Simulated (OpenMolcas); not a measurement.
**Fe²⁺ complex: multiconfigurational calculation**

Fe²⁺ with 6 ligands (O; octahedron, 2.405 Å), embedded in CaO by model potentials and point charges, whose field is part of the energies. Computed at this level: state-averaged SS-CASPT2, IPEA shift 0.25, imaginary shift 0.1 hartree, closed shells 3s 3p of the metal and the valence shells of the ligands correlated, active space 6 electrons in the shell 3d, basis ANO-RCC-VTZP on the metal and ANO-RCC-VDZP on the ligands, DKH2 scalar Hamiltonian, spin-orbit coupling by RASSI with atomic mean-field integrals (OpenMolcas).

### The input
```
&GATEWAY
Basis set
Fe.ANO-RCC-VTZP.
Fe1 0.0 0.0 0.0 Angstrom
End of basis
Basis set
O.ANO-RCC-VDZP.
L1 2.405000 0.000000 0.000000 Angstrom
L2 0.000000 2.405000 0.000000 Angstrom
L3 0.000000 0.000000 2.405000 Angstrom
End of basis
Basis set
Ca.EMB-AIMP.Pascual.13s7p.1s1p.ECP.CaO.
PseudoCharge
* 3 symmetry-unique lattice sites within 7.6 angstrom
End of basis
Basis set
Ca.EMB-AIMP.Pascual.0s.0s.ECP.CaO.
PseudoCharge
* 24 symmetry-unique lattice sites within 7.6 angstrom
End of basis
Basis set
O.EMB-AIMP.Pascual.0s.0s.ECP.CaO.
PseudoCharge
* 31 symmetry-unique lattice sites within 7.6 angstrom
End of basis
Symmetry
XYZ
AngMom=0.0 0.0 0.0
AMFI
RICD
XField
1037 Angstrom 0
* Evjen-weighted lattice charges
&SEWARD
&RASSCF
FileOrb=start.orb
Symmetry=1
Spin=5
nActEl=6 0 0
Inactive=18 21
Ras2=5 0
CIRoot=5 5 1
SDav=5
CIMx=300
Iter=150 100
PrWF=0.3
OrbListing=Nothing
MaxOrb=0
LevShft=1.0
>>> COPY $Project.JobIph JOB001
&RASSCF
FileOrb=start.orb
Symmetry=1
Spin=3
nActEl=6 0 0
Inactive=18 21
Ras2=5 0
CIRoot=45 45 1
SDav=45
CIMx=300
Iter=150 100
PrWF=0.3
OrbListing=Nothing
MaxOrb=0
LevShft=1.0
>>> COPY $Project.JobIph JOB002
&RASSCF
FileOrb=start.orb
Symmetry=1
Spin=1
nActEl=6 0 0
Inactive=18 21
Ras2=5 0
CIRoot=50 50 1
SDav=50
CIMx=300
Iter=150 100
PrWF=0.3
OrbListing=Nothing
MaxOrb=0
LevShft=1.0
>>> COPY $Project.JobIph JOB003
&RASSI
NrOfJobIphs=3 5 45 50
1 2 3 4 5
1 2 3 4 5 6 7 8 9 10 11 12 13 14 15 16 17 18 19 20 21 22 23 24 25 26 27
28 29 30 31 32 33 34 35 36 37 38 39 40 41 42 43 44 45
1 2 3 4 5 6 7 8 9 10 11 12 13 14 15 16 17 18 19 20 21 22 23 24 25 26 27
28 29 30 31 32 33 34 35 36 37 38 39 40 41 42 43 44 45 46 47 48 49 50
IphNames
JOB001
JOB002
JOB003
EJob
SpinOrbit
DIPRint=1.0
SOCoupling=1000.0
Subsets=2
Property=9
'ANGMOM' 1 'ANGMOM' 2 'ANGMOM' 3 'MLTPL  1' 1 'MLTPL  1' 2 'MLTPL  1' 3
'AMFI' 1 'AMFI' 2 'AMFI' 3
SOProperty=3
'ANGMOM' 1 'ANGMOM' 2 'ANGMOM' 3
>>> COPY JOB001 $Project.JobIph
&CASPT2
Multistate=5 1 2 3 4 5
NoMult
Frozen=5 6
IPEA=0.25
Imaginary=0.1
MaxIter=60
WThr=0.0 0.3 0.05
PrWF=0.5
NoMix
>>> COPY JOB002 $Project.JobIph
&CASPT2
Multistate=45 1 2 3 4 5 6 7 8 9 10 11 12 13 14 15 16 17 18 19 20 21 22
23 24 25 26 27 28 29 30 31 32 33 34 35 36 37 38 39 40 41 42 43 44 45
NoMult
Frozen=5 6
IPEA=0.25
Imaginary=0.1
MaxIter=60
WThr=0.0 0.3 0.05
PrWF=0.5
NoMix
>>> COPY JOB003 $Project.JobIph
&CASPT2
Multistate=50 1 2 3 4 5 6 7 8 9 10 11 12 13 14 15 16 17 18 19 20 21 22
23 24 25 26 27 28 29 30 31 32 33 34 35 36 37 38 39 40 41 42 43 44 45 46
47 48 49 50
NoMult
Frozen=5 6
IPEA=0.25
Imaginary=0.1
MaxIter=60
WThr=0.0 0.3 0.05
PrWF=0.5
NoMix
```

The file start.orb holds starting orbitals from an earlier step. A driver script formed the levels outside the program, from RASSI's spin-orbit matrix and the CASPT2 energies (for multi-state variants, the effective Hamiltonian), averaged over the components of each term or state. The log and the time are those of the CASPT2 step.

Hardware: 1 thread of Arm Neoverse V1, 24 GiB of memory available, shared host.

Command:
```bash
OMP_NUM_THREADS=1 MOLCAS_MEM=2457 MOLCAS_PROJECT=a pymolcas a.inp > a.log  # once for each step of the input, in one work folder
```

### Log (extracts)
```
--- CASPT2 ---
Orbital specifications:
      -----------------------

      Symmetry species                           1   2
                                                ag  au
      Frozen orbitals                            5   6
      Inactive orbitals                         13  15
      Active orbitals                            5   0
      Secondary orbitals                        61  62
      Deleted orbitals                           0   0
      Number of basis functions                 84  83
Type of calculation                        SS-CASPT2
      Fock operator                              state-specific
      IPEA shift                                 0.25
      Real shift                                 0.00
      Imaginary shift                            0.10
      The input orbitals will be transformed to quasi-canonical
Reference energy:       -1728.7555867267
      E2 (Non-variational):      -1.7069978044
      Shift correction:          -0.0013666690
      E2 (Variational):          -1.7083644733
      Total energy:           -1730.4639512000
      Residual norm:              0.0000001481
      Reference weight:           0.70292
      Contributions to the CASPT2 correlation energy
      Active & Virtual Only:         -0.1381964388
      One Inactive Excited:          -0.2663615101
      Two Inactive Excited:          -1.3024398555
Reference energy:       -1728.7555867267
      E2 (Non-variational):      -1.7069959083
      Shift correction:          -0.0013666638
      E2 (Variational):          -1.7083625722
      Total energy:           -1730.4639492988
      Residual norm:              0.0000001481
      Reference weight:           0.70292
      Contributions to the CASPT2 correlation energy
      Active & Virtual Only:         -0.1381946738
      One Inactive Excited:          -0.2663613776
      Two Inactive Excited:          -1.3024398568
::    CASPT2 Root  1     Total energy:  -1730.46395120
::    CASPT2 Root  2     Total energy:  -1730.46394930
::    CASPT2 Root  3     Total energy:  -1730.46395123
::    CASPT2 Root  4     Total energy:  -1730.42790768
::    CASPT2 Root  5     Total energy:  -1730.42791234
--- CASPT2 ---
Orbital specifications:
      -----------------------

      Symmetry species                           1   2
                                                ag  au
      Frozen orbitals                            5   6
      Inactive orbitals                         13  15
      Active orbitals                            5   0
      Secondary orbitals                        61  62
      Deleted orbitals                           0   0
      Number of basis functions                 84  83
Type of calculation                        SS-CASPT2
      Fock operator                              state-specific
      IPEA shift                                 0.25
      Real shift                                 0.00
      Imaginary shift                            0.10
      The input orbitals will be transformed to quasi-canonical
Reference energy:       -1728.6744264986
      E2 (Non-variational):      -1.7258261145
      Shift correction:          -0.0013734481
      E2 (Variational):          -1.7271995626
      Total energy:           -1730.4016260612
      Residual norm:              0.0000006656
      Reference weight:           0.70051
      Contributions to the CASPT2 correlation energy
      Active & Virtual Only:         -0.1426809564
      One Inactive Excited:          -0.2735577530
      Two Inactive Excited:          -1.3095874051
Reference energy:       -1728.6744264986
      E2 (Non-variational):      -1.7258233450
      Shift correction:          -0.0013734599
      E2 (Variational):          -1.7271968049
      Total energy:           -1730.4016233036
      Residual norm:              0.0000006658
      Reference weight:           0.70051
      Contributions to the CASPT2 correlation energy
      Active & Virtual Only:         -0.1426800899
      One Inactive Excited:          -0.2735557585
      Two Inactive Excited:          -1.3095874966
::    CASPT2 Root  1     Total energy:  -1730.40162606
::    CASPT2 Root  2     Total energy:  -1730.40162330
::    CASPT2 Root  3     Total energy:  -1730.40162222
::    CASPT2 Root  4     Total energy:  -1730.39365166
::    CASPT2 Root  5     Total energy:  -1730.39366150
::    CASPT2 Root  6     Total energy:  -1730.39366092
::    CASPT2 Root  7     Total energy:  -1730.37716487
::    CASPT2 Root  8     Total energy:  -1730.37717889
::    CASPT2 Root  9     Total energy:  -1730.37718828
::    CASPT2 Root 10     Total energy:  -1730.36660362
::    CASPT2 Root 11     Total energy:  -1730.36629800
::    CASPT2 Root 12     Total energy:  -1730.37346805
::    CASPT2 Root 13     Total energy:  -1730.37346072
::    CASPT2 Root 14     Total energy:  -1730.37345025
::    CASPT2 Root 15     Total energy:  -1730.36815833
::    CASPT2 Root 16     Total energy:  -1730.36812759
::    CASPT2 Root 17     Total energy:  -1730.36817813
::    CASPT2 Root 18     Total energy:  -1730.35089798
::    CASPT2 Root 19     Total energy:  -1730.35212307
::    CASPT2 Root 20     Total energy:  -1730.35212403
::    CASPT2 Root 21     Total energy:  -1730.35210735
::    CASPT2 Root 22     Total energy:  -1730.34080809
::    CASPT2 Root 23     Total energy:  -1730.34081641
::    CASPT2 Root 24     Total energy:  -1730.34080144
::    CASPT2 Root 25     Total energy:  -1730.34059298
::    CASPT2 Root 26     Total energy:  -1730.34060008
::    CASPT2 Root 27     Total energy:  -1730.32830180
::    CASPT2 Root 28     Total energy:  -1730.30918852
::    CASPT2 Root 29     Total energy:  -1730.30920557
::    CASPT2 Root 30     Total energy:  -1730.30920553
--- CASPT2 ---
Orbital specifications:
      -----------------------

      Symmetry species                           1   2
                                                ag  au
      Frozen orbitals                            5   6
      Inactive orbitals                         13  15
      Active orbitals                            5   0
      Secondary orbitals                        61  62
      Deleted orbitals                           0   0
      Number of basis functions                 84  83
Type of calculation                        SS-CASPT2
      Fock operator                              state-specific
      IPEA shift                                 0.25
      Real shift                                 0.00
      Imaginary shift                            0.10
      The input orbitals will be transformed to quasi-canonical
Reference energy:       -1728.6496059058
      E2 (Non-variational):      -1.7368456648
      Shift correction:          -0.0013712430
      E2 (Variational):          -1.7382169078
      Total energy:           -1730.3878228136
      Residual norm:              0.0000001432
      Reference weight:           0.69877
      Contributions to the CASPT2 correlation energy
      Active & Virtual Only:         -0.1449476985
      One Inactive Excited:          -0.2742792314
      Two Inactive Excited:          -1.3176187348
Reference energy:       -1728.6297767492
      E2 (Non-variational):      -1.7344122559
      Shift correction:          -0.0013767174
      E2 (Variational):          -1.7357889733
      Total energy:           -1730.3655657226
      Residual norm:              0.0000003621
      Reference weight:           0.69909
      Contributions to the CASPT2 correlation energy
      Active & Virtual Only:         -0.1433028392
      One Inactive Excited:          -0.2823537561
      Two Inactive Excited:          -1.3087556606
::    CASPT2 Root  1     Total energy:  -1730.38782281
::    CASPT2 Root  2     Total energy:  -1730.36556572
::    CASPT2 Root  3     Total energy:  -1730.36559666
::    CASPT2 Root  4     Total energy:  -1730.36557134
::    CASPT2 Root  5     Total energy:  -1730.34782294
::    CASPT2 Root  6     Total energy:  -1730.34781191
::    CASPT2 Root  7     Total energy:  -1730.34785687
::    CASPT2 Root  8     Total energy:  -1730.33625457
::    CASPT2 Root  9     Total energy:  -1730.33772578
::    CASPT2 Root 10     Total energy:  -1730.33723993
::    CASPT2 Root 11     Total energy:  -1730.32579253
::    CASPT2 Root 12     Total energy:  -1730.32577594
::    CASPT2 Root 13     Total energy:  -1730.32578966
::    CASPT2 Root 14     Total energy:  -1730.31969968
::    CASPT2 Root 15     Total energy:  -1730.32401813
::    CASPT2 Root 16     Total energy:  -1730.32398672
::    CASPT2 Root 17     Total energy:  -1730.32461493
::    CASPT2 Root 18     Total energy:  -1730.30186190
::    CASPT2 Root 19     Total energy:  -1730.30169052
::    CASPT2 Root 20     Total energy:  -1730.30223266
::    CASPT2 Root 21     Total energy:  -1730.30221478
::    CASPT2 Root 22     Total energy:  -1730.30223456
::    CASPT2 Root 23     Total energy:  -1730.31257256
::    CASPT2 Root 24     Total energy:  -1730.31257084
::    CASPT2 Root 25     Total energy:  -1730.31256646
::    CASPT2 Root 26     Total energy:  -1730.28716272
::    CASPT2 Root 27     Total energy:  -1730.27944777
::    CASPT2 Root 28     Total energy:  -1730.27949499
::    CASPT2 Root 29     Total energy:  -1730.28108201
::    CASPT2 Root 30     Total energy:  -1730.26960968
```

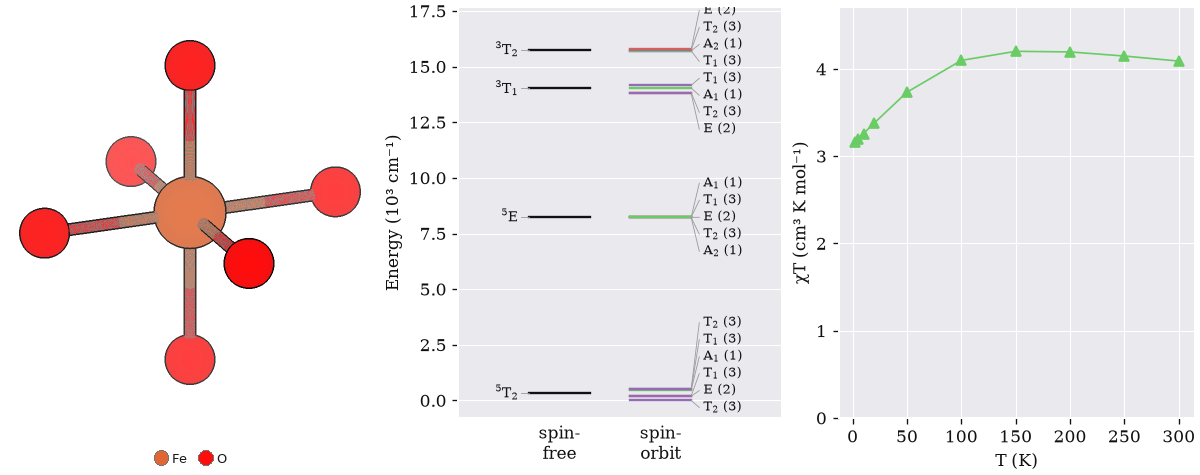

Figure 1. Fe²⁺ (3d⁶) as a dopant in CaO, a cluster with its 6 nearest O²⁻ at 2.405 Å (octahedron) embedded in model potentials and point charges; the geometry was set, not optimised, and its levels and susceptibility. Labels give the representation in O, Td, D4 or D3 as the site allows (double group for half-integer spin) where it could be assigned and, in brackets, the degeneracy; spin-free states, where drawn, share the zero of the spin-orbit levels. Powder susceptibility by Van Vleck's formula. The ground level is T₂, 3-fold degenerate, 100 % from states of spin multiplicity 5. The next level lies at 188 cm⁻¹ (E). The lowest spin-free state is ⁵T₂, from the free-ion D term; of the same spin there follows at 7,910 cm⁻¹ (⁵E) above it. χT is 3.16 cm³ K mol⁻¹ at 2 K and 4.09 at 300 K, an effective moment of 5.72 μB.

### Key numbers

- outcome: converged; degenerate states are split by up to 440 cm⁻¹
- energy of the lowest spin-free term: −1730.46395 hartree
- energy of the lowest spin-orbit level: −1730.46549 hartree
- CASPT2 correlation energy: −1.7084 hartree
- largest spread among components of a term: 440.4 cm⁻¹
- lowest reference weight: 0.673
- wall time: 10 min
- peak memory: 0.2 GiB

### Notes

The components of ¹E, which symmetry makes degenerate, are split by 440 cm⁻¹ in CASPT2, and those of 4 more by over 50 cm⁻¹. This is an artefact; the levels of such states rest on averages and are uncertain by about as much. Caveats: small active space favours high spin, ground spin may be wrong; with a single d shell and no ligand orbitals active, the ligand field and the g values of a late 3d ion can be well off; the geometry is set by hand, with no relaxation.
